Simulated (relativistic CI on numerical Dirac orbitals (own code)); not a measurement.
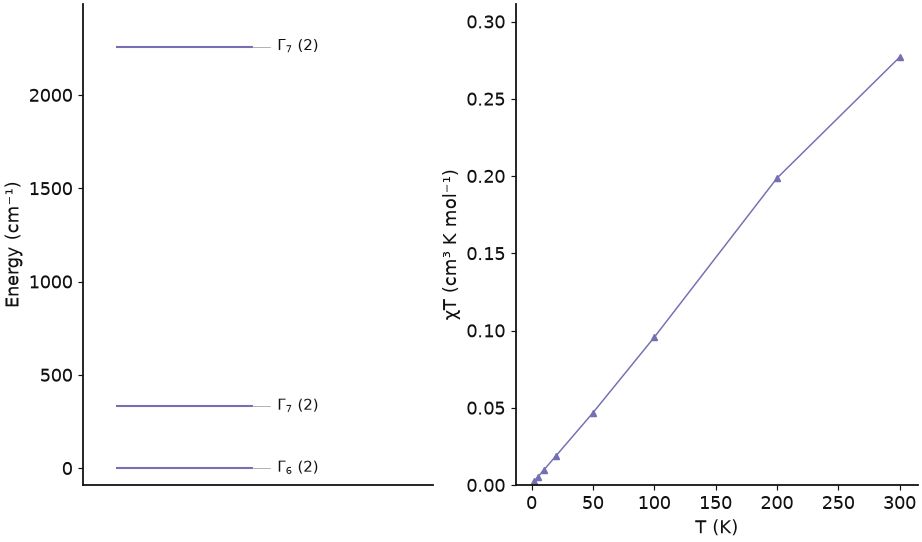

Cr⁵⁺ (3d) in a field of D4h symmetry with 10Dq = 37,700, Ds = 2,380, Dt = 1,020 cm⁻¹. Labels give the double-group representation and, in brackets, the degeneracy; the lowest 3 of 5 levels are drawn. The calculation used relativistic configuration interaction, KLI exchange-only orbitals, Breit term, model QED, unscaled Slater integrals (in-house radial CI code). One open-shell configuration in a parametric field without covalency; powder susceptibility by Van Vleck's formula.

Question: What are the ground level, its g values and the first gap?

Answer: The free ion's lowest level is ²D₃/₂. The ground level is Γ₆, a Kramers doublet, with total spin S = 0.50 (from expectation values); its principal g values, for an effective spin of 1/2, are 0.00, 0.08 and 0.08. The next level lies at 332 cm⁻¹ (Γ₇). The field lowers the ground state by 13,000 cm⁻¹ against the free ion. χT is close to 0 cm³ K mol⁻¹ at 2 K, 0.0467 at 50 K and 0.277 at 300 K, an effective moment of 1.49 μB at room temperature.
